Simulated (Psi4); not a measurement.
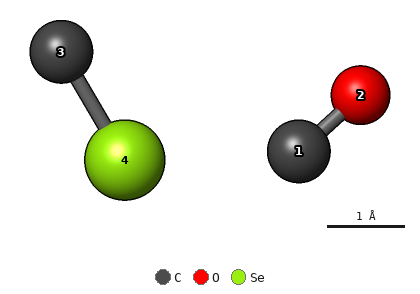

Figure 1. The structure (ball-and-stick view, seen at a tilt; atoms are numbered from 1 in the order of the input). Bond lengths as drawn: C–O 1.13 Å and C–Se 1.66 Å.

# Run report: C$_{2}$OSe, interaction calculation (part 1 of 2)

C$_{2}$OSe, SMILES [C-]#[O+].[C][Se], computed with BLYP/def2-TZVP, RKS (Psi4 1.11).

The geometry comes from this level: GFN2-xTB.

The program's output
```
Psi4 1.11 release

  //>>>>>>>>>>>>>>>>>>>>>>>>>>>>>>>>>>>//
  //   ManyBody Setup: N-Body Levels 2 //
  //<<<<<<<<<<<<<<<<<<<<<<<<<<<<<<<<<<<//

    Model chemistry "(auto)" (§A):          3
        Number of 1-body computations:      2 (nocp: 2, cp: 0, vmfc_compute: 0)
        Number of 2-body computations:      1 (nocp: 1, cp: 0, vmfc_compute: 0)

    -----------------------------------------------------------------------
                               Psi4 1.11 release

    h
    h
    h

    -----------------------------------------------------------------------

    Memory:     1.5 GiB
    Threads:    1
                ecpint, einsums, f̶o̶r̶t̶e̶, gauxc, gcp, g̶d̶m̶a̶, geometric, g̶p̶u̶_̶d̶f̶c̶c̶,
                i̶n̶t̶e̶g̶r̶a̶t̶o̶r̶x̶x̶, i̶p̶i̶, libefp, m̶d̶i̶, m̶p̶2̶d̶, m̶r̶c̶c̶, ooo,
                o̶p̶e̶n̶f̶e̶r̶m̶i̶o̶n̶p̶s̶i̶4̶, pcmsolver, p̶s̶i̶4̶f̶o̶c̶k̶c̶i̶, p̶s̶i̶x̶a̶s̶,
                p̶y̶e̶i̶n̶s̶u̶m̶s̶, r̶e̶s̶p̶, s̶i̶m̶i̶n̶t̶, s̶n̶s̶m̶p̶2̶,
                v̶2̶r̶d̶m̶_̶c̶a̶s̶s̶c̶f̶

   => Loading Basis Set <=

    Name: DEF2-TZVP
    Role: ORBITAL
    Keyword: BASIS

         ---------------------------------------------------------
                                   SCF
                              RKS Reference
                        1 Threads,   1525 MiB Core
         ---------------------------------------------------------

  ==> Geometry <==

    Molecular point group: c1
    Full point group: C1

    Geometry (in Bohr), charge = 0, multiplicity = 1:

       Center              X                  Y                   Z               Mass
    ------------   -----------------  -----------------  -----------------  -----------------
         C            1.378952051008    -0.305568714487    -2.196258600268    12.000000000000
         O           -0.179335009306     0.239466094618    -3.548924560871    15.994914619570

  Running in c1 symmetry.

  Rotational constants: A =      2.68592  B =      0.22951  C =      0.21144 [cm^-1]
  Rotational constants: A =  80521.76962  B =   6880.61643  C =   6338.95064 [MHz]
  Nuclear repulsion =   22.490327187710523

  Charge       = 0
  Multiplicity = 1
  Electrons    = 14
  Nalpha       = 7
  Nbeta        = 7

  ==> Algorithm <==

  SCF Algorithm Type is DF.
  DIIS enabled.
  MOM disabled.
  Fractional occupation disabled.
  Guess Type is SAD.
  Energy threshold   = 1.00e-06
  Density threshold  = 1.00e-06
  Integral threshold = 1.00e-12

  ==> Primary Basis <==

  Basis Set: DEF2-TZVP
    Blend: DEF2-TZVP
    Number of shells: 22
    Number of basis functions: 62
    Number of Cartesian functions: 72
    Spherical Harmonics?: true
    Max angular momentum: 3

  ==> DFT Potential <==

   => LibXC <=

    Version 7.1.2

   => Composite Functional: BLYP <=

    BLYP GGA Exchange-Correlation Functional

    Deriv               =              1
    GGA                 =           TRUE
    Meta                =          FALSE

    Exchange Hybrid     =          FALSE
    MP2 Hybrid          =          FALSE

   => Exchange Functionals <=

    1.0000     XC_GGA_X_B88

   => Correlation Functionals <=

    1.0000     XC_GGA_C_LYP

   => LibXC Density Thresholds  <==

    XC_GGA_C_LYP:  1.00E-14
    XC_GGA_X_B88:  1.00E-15

   => Molecular Quadrature <=

    Radial Scheme          =       TREUTLER
    Pruning Scheme         =           NONE
    Nuclear Scheme         =       TREUTLER

    Blocking Scheme        =         OCTREE
    BS radius alpha        =              1
    Pruning alpha          =              1
    Radial Points          =             75
    Spherical Points       =            302
    Total Points           =          43756
    Total Blocks           =            393
    Max Points             =            253
    Max Functions          =             62
    Weights Tolerance      =       1.00E-15

   => Loading Basis Set <=

    Name: (DEF2-TZVP AUX)
    Role: JKFIT
    Keyword: DF_BASIS_SCF

  ==> Integral Setup <==

  DFHelper Memory: AOs need 0.005 GiB; user supplied 1.045 GiB.
  SCF_SUBTYPE=INCORE selected. In-core MEM_DF algorithm will be used.
  Using in-core AOs.

  ==> MemDFJK: Density-Fitted J/K Matrices <==

    J tasked:                   Yes
    K tasked:                    No
    wK tasked:                   No
    Memory [MiB]:              1070
    Algorithm:                 Core
    Schwarz Cutoff:           1E-12
    Mask sparsity (%):       0.0520
    Fitting Condition:        1E-10

   => Auxiliary Basis Set <=

  Basis Set: (DEF2-TZVP AUX)
    Blend: DEF2-UNIVERSAL-JKFIT
    Number of shells: 50
    Number of basis functions: 152
    Number of Cartesian functions: 182
    Spherical Harmonics?: true
    Max angular momentum: 4

  Cached 100.0% of DFT collocation blocks in 0.073 [GiB].

  Minimum eigenvalue in the overlap matrix is 1.1994920012E-03.
  Reciprocal condition number of the overlap matrix is 2.5445683532E-04.
    Using symmetric orthogonalization.

  ==> Pre-Iterations <==

  SCF Guess: Superposition of Atomic Densities via on-the-fly atomic UHF (no occupation information).

   -------------------------
    Irrep   Nso     Nmo
   -------------------------
     A         62      62
   -------------------------
    Total      62      62
   -------------------------

  ==> Iterations <==

                           Total Energy        Delta E     RMS |[F,P]|

   @DF-RKS iter SAD:  -112.91594357912552   -1.12916e+02   0.00000e+00
   @DF-RKS iter   1:  -113.25182511930403   -3.35882e-01   8.48298e-03 ADIIS/DIIS
   @DF-RKS iter   2:  -112.98559800563575    2.66227e-01   1.60344e-02 ADIIS/DIIS
   @DF-RKS iter   3:  -113.30532228065704   -3.19724e-01   5.05878e-03 ADIIS/DIIS
   @DF-RKS iter   4:  -113.34869939679739   -4.33771e-02   5.03370e-04 ADIIS/DIIS
   @DF-RKS iter   5:  -113.34911095710578   -4.11560e-04   1.09788e-04 ADIIS/DIIS
   @DF-RKS iter   6:  -113.34912996262365   -1.90055e-05   1.32107e-05 DIIS
   @DF-RKS iter   7:  -113.34913019949626   -2.36873e-07   1.19557e-06 DIIS
   @DF-RKS iter   8:  -113.34913020164521   -2.14895e-09   8.29359e-08 DIIS
  Energy and wave function converged.

  ==> Post-Iterations <==

   Electrons on quadrature grid:
      Ntotal   =   13.9999997763 ; deviation = -2.237e-07

    Orbital Energies [Eh]
    ---------------------

    Doubly Occupied:

       1A    -18.879545     2A    -10.021529     3A     -1.068589
       4A     -0.512940     5A     -0.429124     6A     -0.429124
       7A     -0.329753

    Virtual:

       8A     -0.069274     9A     -0.069274    10A      0.092285
      11A      0.161884    12A      0.188083    13A      0.188083
      14A      0.330912    15A      0.437201    16A      0.437201
      17A      0.524571    18A      0.599800    19A      0.599800
      20A      0.659378    21A      0.810259    22A      0.810259
      23A      1.113287    24A      1.219961    25A      1.298406
      26A      1.298406    27A      1.347214    28A      1.440057
      29A      1.440057    30A      1.820907    31A      1.820907
      32A      2.090520    33A      2.470789    34A      2.470789
      35A      2.571930    36A      2.571930    37A      2.738210
      38A      2.738211    39A      2.745057    40A      2.858072
      41A      2.858073    42A      2.906367    43A      2.906367
      44A      2.989063    45A      3.549957    46A      3.549957
      47A      3.737800    48A      4.066468    49A      4.968823
      50A      4.968823    51A      5.365722    52A      5.365723
      53A      6.048597    54A      6.048597    55A      6.095960
      56A      6.095973    57A      6.328091    58A      6.541401
      59A      6.541401    60A      6.896858    61A     21.528533
      62A     43.020174

    Final Occupation by Irrep:
              A
    DOCC [     7 ]
    NA   [     7 ]
    NB   [     7 ]

  @DF-RKS Final Energy:  -113.34913020164521

   => Energetics <=

    Nuclear Repulsion Energy =             22.4903271877105233
    One-Electron Energy =                -198.3383289588496154
    Two-Electron Energy =                  76.3860330523168898
    DFT Exchange-Correlation Energy =     -13.8871614828230161
    Empirical Dispersion Energy =           0.0000000000000000
    VV10 Nonlocal Energy =                  0.0000000000000000
    Total Energy =                       -113.3491302016452096

Computation Completed

Properties will be evaluated at   0.000000,   0.000000,   0.000000 [a0]

Properties computed using the SCF density matrix

 Multipole Moments:

 ------------------------------------------------------------------------------------
     Multipole            Electronic (a.u.)      Nuclear  (a.u.)        Total (a.u.)
 ------------------------------------------------------------------------------------

 L = 1.  Multiply by 2.5417464519 to convert [e a0] to [Debye]
 Dipole X            :         -6.8942571            6.8390322           -0.0552249
 Dipole Y            :         -0.0630007            0.0823165            0.0193158
 Dipole Z            :         41.5210103          -41.5689481           -0.0479378
 Magnitude           :                                                    0.0756367

 ------------------------------------------------------------------------------------

	total time  =          1 seconds =       0.02 minutes

    Psi4 run time: 0:00:01.21

    -----------------------------------------------------------------------
                               Psi4 1.11 release

    h
    h
    h

    -----------------------------------------------------------------------

    Memory:     1.5 GiB
    Threads:    1
                ecpint, einsums, f̶o̶r̶t̶e̶, gauxc, gcp, g̶d̶m̶a̶, geometric, g̶p̶u̶_̶d̶f̶c̶c̶,
                i̶n̶t̶e̶g̶r̶a̶t̶o̶r̶x̶x̶, i̶p̶i̶, libefp, m̶d̶i̶, m̶p̶2̶d̶, m̶r̶c̶c̶, ooo,
                o̶p̶e̶n̶f̶e̶r̶m̶i̶o̶n̶p̶s̶i̶4̶, pcmsolver, p̶s̶i̶4̶f̶o̶c̶k̶c̶i̶, p̶s̶i̶x̶a̶s̶,
                p̶y̶e̶i̶n̶s̶u̶m̶s̶, r̶e̶s̶p̶, s̶i̶m̶i̶n̶t̶, s̶n̶s̶m̶p̶2̶,
                v̶2̶r̶d̶m̶_̶c̶a̶s̶s̶c̶f̶

  ==> Geometry <==

    Molecular point group: c1
    Full point group: C1

    Geometry (in Bohr), charge = 0, multiplicity = 1:

       Center              X                  Y                   Z               Mass
    ------------   -----------------  -----------------  -----------------  -----------------
         C           -1.109760564436     1.445697177759     4.179904114161    12.000000000000
         SE          -0.389037917448    -1.363116146077     2.998069395300    79.916521800000

  Running in c1 symmetry.

  Rotational constants: A =      0.59828  B =      0.05857  C =      0.05335 [cm^-1]
  Rotational constants: A =  17936.04575  B =   1755.91279  C =   1599.33975 [MHz]
  Nuclear repulsion =   65.146776578132162

  Charge       = 0
  Multiplicity = 1
  Electrons    = 40
  Nalpha       = 20
  Nbeta        = 20

  ==> Primary Basis <==

  Basis Set: DEF2-TZVP
    Blend: DEF2-TZVP
    Number of shells: 27
    Number of basis functions: 79
    Number of Cartesian functions: 91
    Spherical Harmonics?: true
    Max angular momentum: 3

   => Molecular Quadrature <=

    Radial Scheme          =       TREUTLER
    Pruning Scheme         =           NONE
    Nuclear Scheme         =       TREUTLER

    Blocking Scheme        =         OCTREE
    BS radius alpha        =              1
    Pruning alpha          =              1
    Radial Points          =             75
    Spherical Points       =            302
    Total Points           =          42340
    Total Blocks           =            397
    Max Points             =            256
    Max Functions          =             78
    Weights Tolerance      =       1.00E-15

  ==> Integral Setup <==

  DFHelper Memory: AOs need 0.018 GiB; user supplied 1.033 GiB.
  SCF_SUBTYPE=INCORE selected. In-core MEM_DF algorithm will be used.
  Using in-core AOs.

  ==> MemDFJK: Density-Fitted J/K Matrices <==

    J tasked:                   Yes
    K tasked:                    No
    wK tasked:                   No
    Memory [MiB]:              1057
    Algorithm:                 Core
    Schwarz Cutoff:           1E-12
    Mask sparsity (%):       0.1602
    Fitting Condition:        1E-10

   => Auxiliary Basis Set <=

  Basis Set: (DEF2-TZVP AUX)
    Blend: DEF2-UNIVERSAL-JKFIT
    Number of shells: 85
    Number of basis functions: 341
    Number of Cartesian functions: 460
    Spherical Harmonics?: true
    Max angular momentum: 5

  Cached 100.0% of DFT collocation blocks in 0.085 [GiB].
```

The Psi4 run behind this (4 atoms in its input) took 9.9 s of wall time on one thread of AMD EPYC 7B13 (Zen 3). Command: `psi4 calc.in calc.out -n 1`. The host was shared with other jobs.
